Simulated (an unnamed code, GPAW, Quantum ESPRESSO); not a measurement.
# Photoemission of the MXene Zr3N2 with Br ends, part 4 of 7

Wanted: the XPS lines and the band structure of the MXene Zr3N2 with Br ends.

unnamed code, Quantum ESPRESSO 7.5 and GPAW 26.7.0; DFT, PBEsol, plane-wave PAW, default files, scalar-relativistic (the session's first sound run).

So far, work function, upper face (eV): 3.55 in steps 2, 3 and 5.

## 6. Projected DOS and spectra

Level of this step: DFT, PBEsol, plane waves, ultrasoft GBRV pseudopotentials, scalar-relativistic (Quantum ESPRESSO).

projwfc.x splits the states by atom and shell, which the spectra need, since each shell has its own cross section.

Input file projwfc.in:

```
&projwfc
  prefix = 'pes'
  outdir = './tmp'
  filpdos = 'pes'
  ngauss = 0
  degauss = 0.01102
  DeltaE = 0.05
  Emin = -24.92
  Emax = 17.08
/
```

Started as:

```console
> OMP_NUM_THREADS=1 mpirun -n 8 projwfc.x -in projwfc.in > projwfc.out
```

The program printed:

```text
[banner, memory and clock lines left out]
Program PROJWFC v.7.5 starts

          URL

     ./tmp/pes.save/

     IMPORTANT: XC functional enforced from input :
     Exchange-correlation= PBESOL
                           (   1   4  10   8   0   0   0)
     Any further DFT definition will be discarded
     Please, verify this is what you really want

     negative rho (up, down):  1.807E-01 0.000E+00

     Gaussian broadening (read from input): ngauss,degauss=   0    0.011020

     Calling projwave ....
     one sub-group per band group will be used

     linear algebra parallelized on   4 procs

  Problem Sizes
  natomwfc =           55
  nx       =           28
  nbnd     =           38
  nkstot   =           19
  npwx     =          857
  nkb      =          106

     Atomic states used for projection
     (read from pseudopotential files):

     state #   1: atom   1 (Br ), wfc  1 (l=0 m= 1)
     state #   2: atom   1 (Br ), wfc  2 (l=1 m= 1)
     state #   3: atom   1 (Br ), wfc  2 (l=1 m= 2)
     state #   4: atom   1 (Br ), wfc  2 (l=1 m= 3)
     state #   5: atom   2 (Zr ), wfc  1 (l=0 m= 1)
     state #   6: atom   2 (Zr ), wfc  2 (l=1 m= 1)
     state #   7: atom   2 (Zr ), wfc  2 (l=1 m= 2)
     state #   8: atom   2 (Zr ), wfc  2 (l=1 m= 3)
     state #   9: atom   2 (Zr ), wfc  3 (l=2 m= 1)
     state #  10: atom   2 (Zr ), wfc  3 (l=2 m= 2)
     state #  11: atom   2 (Zr ), wfc  3 (l=2 m= 3)
     state #  12: atom   2 (Zr ), wfc  3 (l=2 m= 4)
     state #  13: atom   2 (Zr ), wfc  3 (l=2 m= 5)
     state #  14: atom   2 (Zr ), wfc  4 (l=0 m= 1)
     state #  15: atom   2 (Zr ), wfc  5 (l=1 m= 1)
     state #  16: atom   2 (Zr ), wfc  5 (l=1 m= 2)
     state #  17: atom   2 (Zr ), wfc  5 (l=1 m= 3)
     state #  18: atom   3 (N  ), wfc  1 (l=0 m= 1)
     state #  19: atom   3 (N  ), wfc  2 (l=1 m= 1)
     state #  20: atom   3 (N  ), wfc  2 (l=1 m= 2)
     state #  21: atom   3 (N  ), wfc  2 (l=1 m= 3)
     state #  22: atom   4 (Zr ), wfc  1 (l=0 m= 1)
     state #  23: atom   4 (Zr ), wfc  2 (l=1 m= 1)
     state #  24: atom   4 (Zr ), wfc  2 (l=1 m= 2)
[...]
state #  35: atom   5 (N  ), wfc  1 (l=0 m= 1)
     state #  36: atom   5 (N  ), wfc  2 (l=1 m= 1)
     state #  37: atom   5 (N  ), wfc  2 (l=1 m= 2)
     state #  38: atom   5 (N  ), wfc  2 (l=1 m= 3)
[...]
state #  44: atom   6 (Zr ), wfc  3 (l=2 m= 2)
     state #  45: atom   6 (Zr ), wfc  3 (l=2 m= 3)
     state #  46: atom   6 (Zr ), wfc  3 (l=2 m= 4)
     state #  47: atom   6 (Zr ), wfc  3 (l=2 m= 5)
     state #  48: atom   6 (Zr ), wfc  4 (l=0 m= 1)
     state #  49: atom   6 (Zr ), wfc  5 (l=1 m= 1)
     state #  50: atom   6 (Zr ), wfc  5 (l=1 m= 2)
     state #  51: atom   6 (Zr ), wfc  5 (l=1 m= 3)
     state #  52: atom   7 (Br ), wfc  1 (l=0 m= 1)
     state #  53: atom   7 (Br ), wfc  2 (l=1 m= 1)
     state #  54: atom   7 (Br ), wfc  2 (l=1 m= 2)
     state #  55: atom   7 (Br ), wfc  2 (l=1 m= 3)

 k =   0.0000000000  0.0000000000  0.0000000000
==== e(   1) =   -44.53306 eV ====
     psi = 0.432*[#   5]+0.432*[#  39]+0.060*[#  22]+0.036*[#  31]+0.010*[#  14]
          +0.010*[#  48]+0.002*[#  15]+0.002*[#  49]+0.002*[#  26]+0.002*[#   2]
          +0.002*[#  53]+0.002*[#  19]+0.002*[#  36]+0.001*[#   9]+0.001*[#  43]

    |psi|^2 = 1.000
==== e(   2) =   -44.51054 eV ====
     psi = 0.420*[#   5]+0.420*[#  39]+0.144*[#  32]+0.003*[#  19]+0.003*[#  36]
          +0.002*[#   9]+0.002*[#  15]+0.002*[#  43]+0.002*[#  49]+0.001*[#   2]
          +0.001*[#  53]
    |psi|^2 = 1.000
==== e(   3) =   -44.20104 eV ====
     psi = 0.792*[#  22]+0.044*[#  15]+0.044*[#  49]+0.032*[#   5]+0.032*[#  39]
          +0.013*[#  14]+0.013*[#  48]+0.006*[#  26]+0.005*[#  19]+0.005*[#  36]
          +0.003*[#   9]+0.003*[#  43]+0.003*[#  31]
    |psi|^2 = 1.000
==== e(   4) =   -23.21232 eV ====
     psi = 0.337*[#  23]+0.295*[#   6]+0.295*[#  40]+0.021*[#  32]+0.010*[#  15]
          +0.010*[#  18]+0.010*[#  35]+0.010*[#  49]+0.002*[#   2]+0.002*[#  53]
          +0.001*[#   1]+0.001*[#  14]+0.001*[#  48]+0.001*[#  52]
    |psi|^2 = 1.000
==== e(   5) =   -22.84407 eV ====
     psi = 0.470*[#   6]+0.470*[#  40]+0.018*[#  31]+0.010*[#  15]+0.010*[#  49]
          +0.004*[#  18]+0.004*[#  35]+0.003*[#   2]+0.003*[#  53]+0.002*[#   1]
          +0.002*[#  52]+0.001*[#  22]
    |psi|^2 = 1.000
==== e(   6) =   -22.39718 eV ====
     psi = 0.229*[#   7]+0.229*[#   8]+0.229*[#  41]+0.229*[#  42]+0.027*[#  24]
          +0.027*[#  25]+0.006*[#  16]+0.006*[#  17]+0.006*[#  50]+0.006*[#  51]

    |psi|^2 = 1.000
==== e(   7) =   -22.39718 eV ====
     psi = 0.229*[#   7]+0.229*[#   8]+0.229*[#  41]+0.229*[#  42]+0.027*[#  24]
          +0.027*[#  25]+0.006*[#  16]+0.006*[#  17]+0.006*[#  50]+0.006*[#  51]

    |psi|^2 = 1.000
==== e(   8) =   -22.38081 eV ====
     psi = 0.241*[#   7]+0.241*[#   8]+0.241*[#  41]+0.241*[#  42]+0.007*[#  16]
          +0.007*[#  17]+0.007*[#  50]+0.007*[#  51]+0.001*[#  20]+0.001*[#  21]
          +0.001*[#  37]+0.001*[#  38]
    |psi|^2 = 1.000
==== e(   9) =   -22.38081 eV ====
     psi = 0.241*[#   7]+0.241*[#   8]+0.241*[#  41]+0.241*[#  42]+0.007*[#  16]
          +0.007*[#  17]+0.007*[#  50]+0.007*[#  51]+0.001*[#  20]+0.001*[#  21]
          +0.001*[#  37]+0.001*[#  38]
    |psi|^2 = 1.000
==== e(  10) =   -22.15588 eV ====
     psi = 0.595*[#  23]+0.181*[#   6]+0.181*[#  40]+0.015*[#  14]+0.015*[#  48]
          +0.002*[#  19]+0.002*[#  36]+0.002*[#   1]+0.002*[#  52]+0.002*[#  15]
          +0.002*[#  49]
    |psi|^2 = 1.000
==== e(  11) =   -22.07003 eV ====
     psi = 0.454*[#  24]+0.454*[#  25]+0.015*[#  33]+0.015*[#  34]+0.012*[#   7]
          +0.012*[#   8]+0.012*[#  41]+0.012*[#  42]+0.002*[#  20]+0.002*[#  21]
          +0.002*[#  37]+0.002*[#  38]+0.001*[#  16]+0.001*[#  17]+0.001*[#  50]
          +0.001*[#  51]
    |psi|^2 = 1.000
==== e(  12) =   -22.07003 eV ====
     psi = 0.454*[#  24]+0.454*[#  25]+0.015*[#  33]+0.015*[#  34]+0.012*[#   7]
          +0.012*[#   8]+0.012*[#  41]+0.012*[#  42]+0.002*[#  20]+0.002*[#  21]
          +0.002*[#  37]+0.002*[#  38]+0.001*[#  16]+0.001*[#  17]+0.001*[#  50]
          +0.001*[#  51]
    |psi|^2 = 1.000
==== e(  13) =   -12.46193 eV ====
     psi = 0.323*[#   1]+0.323*[#  52]+0.082*[#  14]+0.082*[#  48]+0.061*[#  15]
          +0.061*[#  49]+0.027*[#  31]+0.011*[#  18]+0.011*[#  35]+0.004*[#   5]
[...]
|psi|^2 = 1.000
==== e(  14) =   -12.43329 eV ====
     psi = 0.321*[#   1]+0.321*[#  52]+0.100*[#  15]+0.100*[#  49]+0.050*[#  14]
[...]
|psi|^2 = 1.000
==== e(  15) =   -10.53551 eV ====
     psi = 0.259*[#  18]+0.259*[#  35]+0.128*[#  31]+0.076*[#  15]+0.076*[#  49]
[...]
+0.001*[#  16]+0.001*[#  17]+0.001*[#  50]+0.001*[#  51]
[...]
+0.001*[#  16]+0.001*[#  17]+0.001*[#  50]+0.001*[#  51]
[...]
+0.002*[#  34]+0.002*[#  44]+0.002*[#  45]
[...]
+0.002*[#  34]+0.002*[#  44]+0.002*[#  45]
[...]
+0.064*[#  46]+0.064*[#  47]
[...]
+0.064*[#  46]+0.064*[#  47]
[...]
+0.002*[#   2]+0.002*[#  53]+0.001*[#  22]
[...]
+0.006*[#   1]+0.006*[#  52]+0.005*[#  14]+0.005*[#  48]
[...]
+0.007*[#  37]+0.007*[#  38]+0.005*[#  33]+0.005*[#  34]
[...]
+0.007*[#  37]+0.007*[#  38]+0.005*[#  33]+0.005*[#  34]
[...]
+0.004*[#   5]+0.004*[#  39]
[...]
+0.023*[#  55]
[...]
+0.023*[#  55]
[...]
+0.015*[#  53]+0.002*[#   5]+0.002*[#  39]
[...]
k =   0.0000000000  0.0962250448  0.0000000000
[...]
+0.002*[#   2]+0.002*[#  19]+0.002*[#  36]+0.002*[#  53]
[...]
+0.001*[#  14]+0.001*[#  48]+0.001*[#  52]
[...]
+0.003*[#  53]+0.002*[#   1]+0.002*[#  52]+0.001*[#  22]
[...]
+0.001*[#  20]+0.001*[#  21]+0.001*[#  37]+0.001*[#  38]
[...]
+0.001*[#  37]+0.001*[#  38]
[...]
+0.001*[#   1]+0.001*[#  52]
[...]
+0.002*[#  37]+0.002*[#  38]+0.001*[#  23]
[...]
+0.001*[#  51]
[...]
+0.002*[#  34]
[...]
+0.003*[#  18]+0.003*[#  35]+0.002*[#   9]+0.002*[#  43]
[...]
+0.001*[#  11]+0.001*[#  44]+0.001*[#  45]
[...]
+0.001*[#  46]+0.001*[#  47]
[...]
+0.001*[#   6]+0.001*[#  40]
[...]
+0.002*[#   1]+0.002*[#  52]
[...]
+0.001*[#  24]+0.001*[#  25]+0.001*[#  29]+0.001*[#  30]
[...]
+0.001*[#  25]+0.001*[#  15]+0.001*[#  49]
[...]
+0.001*[#  50]+0.001*[#  51]
[...]
+0.001*[#  29]+0.001*[#  30]
[...]
+0.002*[#  16]+0.002*[#  17]+0.002*[#  50]+0.002*[#  51]
[...]
+0.002*[#  34]
[...]
+0.007*[#  55]+0.001*[#  15]+0.001*[#  49]
[...]
+0.001*[#   2]+0.001*[#  53]+0.001*[#  22]
[...]
+0.001*[#  37]+0.001*[#  38]+0.001*[#  14]
[...]
+0.006*[#  38]+0.005*[#  33]+0.005*[#  34]
[...]
+0.019*[#  55]
[...]
+0.002*[#  55]+0.002*[#  15]+0.002*[#  49]+0.001*[#  31]
[...]
k =   0.0000000000  0.1924500897  0.0000000000
[...]
+0.001*[#  49]+0.001*[#  53]
[...]
+0.002*[#  48]
[...]
+0.001*[#  21]+0.001*[#  37]+0.001*[#  38]
[...]
+0.003*[#  49]+0.002*[#  19]+0.002*[#  36]
[...]
+0.002*[#  51]
[...]
+0.002*[#  45]+0.002*[#  18]+0.002*[#  35]
[...]
+0.002*[#  43]
[...]
+0.002*[#  42]
[...]
+0.001*[#  51]
[...]
k =   0.0000000000  0.2886751345  0.0000000000
[...]
k =   0.0000000000  0.3849001794  0.0000000000
[...]
+0.001*[#  39]
[...]
+0.010*[#  55]+0.001*[#  33]+0.001*[#  34]
[...]
k =   0.0000000000  0.4811252242  0.0000000000
[...]
+0.002*[#  47]
[...]
+0.002*[#  47]
[...]
+0.002*[#  27]+0.002*[#  28]+0.002*[#  48]
[...]
+0.003*[#  37]+0.003*[#  38]+0.001*[#  27]+0.001*[#  28]
[...]
+0.001*[#  48]
[...]
+0.001*[#  11]+0.001*[#  44]+0.001*[#  45]
[...]
==== e(  12) =   -22.13959 
[... cut ...]
44]+0.016*[#  45]
[...]
+0.001*[#  30]
[...]
+0.001*[#  25]+0.001*[#  43]
[...]
+0.002*[#  25]+0.002*[#  49]
[...]
+0.001*[#   6]+0.001*[#  40]+0.001*[#  18]+0.001*[#  35]
[...]
+0.001*[#   1]+0.001*[#  23]+0.001*[#  52]
[...]
+0.002*[#   1]+0.002*[#  52]+0.002*[#  14]+0.002*[#  48]
[...]
+0.001*[#  42]
[...]
+0.003*[#  19]+0.003*[#  36]+0.003*[#  15]+0.003*[#  49]
[...]
+0.001*[#   1]+0.001*[#  52]
[...]
+0.001*[#  51]+0.001*[#  15]+0.001*[#  49]
[...]
+0.001*[#  49]
[...]
+0.002*[#  32]+0.001*[#  33]+0.001*[#  34]
[...]
+0.001*[#  46]+0.001*[#  47]
[...]
+0.002*[#  18]+0.002*[#  35]
[...]
k =   0.1666666667  0.5773502691  0.0000000000
[...]
+0.001*[#  46]+0.001*[#  47]+0.001*[#  50]+0.001*[#  51]
[...]
+0.001*[#  15]+0.001*[#  49]
[...]
+0.001*[#  13]+0.001*[#  46]+0.001*[#  47]
[...]
+0.001*[#  12]+0.001*[#  13]+0.001*[#  46]+0.001*[#  47]
[...]
==== e(   6) =   -22.95684 eV ====
     psi = 0.213*[#   6]+0.213*[#  40]+0.130*[#  24]+0.130*[#  25]+0.110*[#  23]
[...]
+0.003*[#  19]+0.003*[#  36]+0.001*[#  29]+0.001*[#  30]
    |psi|^2 = 1.000
==== e(   7) =   -22.73893 eV ====
     psi = 0.314*[#   6]+0.314*[#  40]+0.070*[#  24]+0.070*[#  25]+0.048*[#   7]
[...]
+0.001*[#  54]+0.001*[#  55]
    |psi|^2 = 1.000
==== e(   8) =   -22.64776 eV ====
     psi = 0.167*[#   7]+0.167*[#   8]+0.167*[#  41]+0.167*[#  42]+0.134*[#   6]
[...]
+0.001*[#  13]+0.001*[#  46]+0.001*[#  47]
    |psi|^2 = 1.000
==== e(   9) =   -22.64269 eV ====
     psi = 0.207*[#   7]+0.207*[#   8]+0.207*[#  41]+0.207*[#  42]+0.049*[#   6]
[...]
+0.001*[#  18]+0.001*[#  35]
    |psi|^2 = 1.000
==== e(  10) =   -22.36316 eV ====
     psi = 0.242*[#  24]+0.242*[#  25]+0.151*[#   6]+0.151*[#  40]+0.075*[#  23]
[...]
+0.007*[#  36]+0.005*[#  15]+0.005*[#  49]+0.002*[#  32]
    |psi|^2 = 1.000
==== e(  11) =   -22.21535 eV ====
     psi = 0.384*[#  24]+0.384*[#  25]+0.032*[#   7]+0.032*[#   8]+0.032*[#  41]
          +0.032*[#  42]+0.032*[#   6]+0.032*[#  40]+0.007*[#  33]+0.007*[#  34]
          +0.002*[#  19]+0.002*[#  36]+0.001*[#  15]+0.001*[#  29]+0.001*[#  30]
          +0.001*[#  49]
    |psi|^2 = 1.000
==== e(  12) =   -22.19010 eV ====
     psi = 0.649*[#  23]+0.050*[#   6]+0.050*[#  40]+0.045*[#   7]+0.045*[#   8]
          +0.045*[#  41]+0.045*[#  42]+0.017*[#  24]+0.017*[#  25]+0.016*[#  32]
          +0.002*[#  15]+0.002*[#  49]+0.001*[#  10]+0.001*[#  11]+0.001*[#  16]
          +0.001*[#  17]+0.001*[#  44]+0.001*[#  45]+0.001*[#  50]+0.001*[#  51]

    |psi|^2 = 1.000
==== e(  13) =   -11.49022 eV ====
     psi = 0.431*[#   1]+0.431*[#  52]+0.013*[#  10]+0.013*[#  11]+0.013*[#  44]
          +0.013*[#  45]+0.010*[#  16]+0.010*[#  17]+0.010*[#  50]+0.010*[#  51]
          +0.005*[#  18]+0.005*[#  35]+0.004*[#  12]+0.004*[#  13]+0.004*[#  46]
          +0.004*[#  47]+0.003*[#  15]+0.003*[#  49]+0.002*[#  14]+0.002*[#  48]

    |psi|^2 = 1.00
```

Numbers from this step:

```yaml
share_of_occupied_states_in_no_projected_shell: 0.0029 of the occupied states in the window
dos_at_the_fermi_level: 2.188 states/eV/cell
```

Simulated valence spectra by photon energy, shown to 13 eV, since a deeper line would dwarf them at some energies; the 100 % can be that line's tail at the edge; this run's widths, added to any smearing of the DOS itself: Gaussian 0.2 eV, Lorentzian 0.05 eV plus 0.05 an eV of depth. Table of intensity by binding energy, zero at the Fermi level; values in % of the maximum within 13 eV:

| binding energy (eV) | 21.2 eV | 150 eV | 250 eV | 1486.7 eV | 8047.8 eV |
| --- | --- | --- | --- | --- | --- |
| 0 | 16.4 | 12.6 | 17.5 | 15.3 | 8.21 |
| 2 | 13.8 | 10.4 | 14.7 | 14.3 | 8.89 |
| 4 | 46.5 | 48.6 | 50.7 | 59.0 | 65.7 |
| 6 | 55.7 | 57.9 | 60.7 | 67.4 | 76.0 |
| 8 | 4.39 | 4.93 | 5.24 | 6.21 | 7.86 |
| 10 | 0.732 | 1.40 | 1.47 | 2.03 | 3.39 |
| 12 | - | 1.72 | 1.75 | 2.40 | 4.58 |

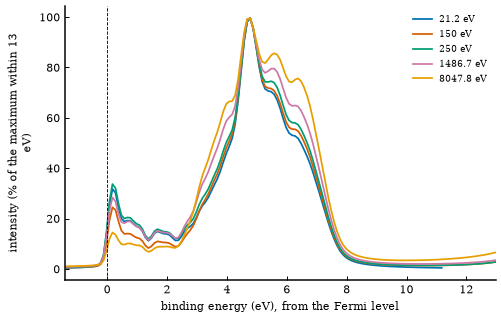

Intensity, plotted against binding energy.

Spectra as before, but with a recipe of its own (widths, and in some runs the light), which changes peak heights and what is resolved: Gaussian 0.2 eV, Lorentzian 0.05 eV plus 0.05 times the binding energy, linear light, analyser at 54.7°, emission 75° from the normal, Fermi edge at 77 K; some photon energies differ too.

(Continued in part 5 of 7.)

[Logs are printed without paths, hosts, clocks, repeated set-up lines and the standing remarks that a program may print on its own settings, such as how far it seeks lower states.]

[Hosts, paths, dates, database ids (printed as entryN), source tags and the programs' standing remarks are cut or masked in the printed files.]

[Maps of the electrostatic potential energy from the unnamed code leave out the sawtooth potential of an applied field or a dipole correction, so their vacuum need not be flat; work functions include it.]
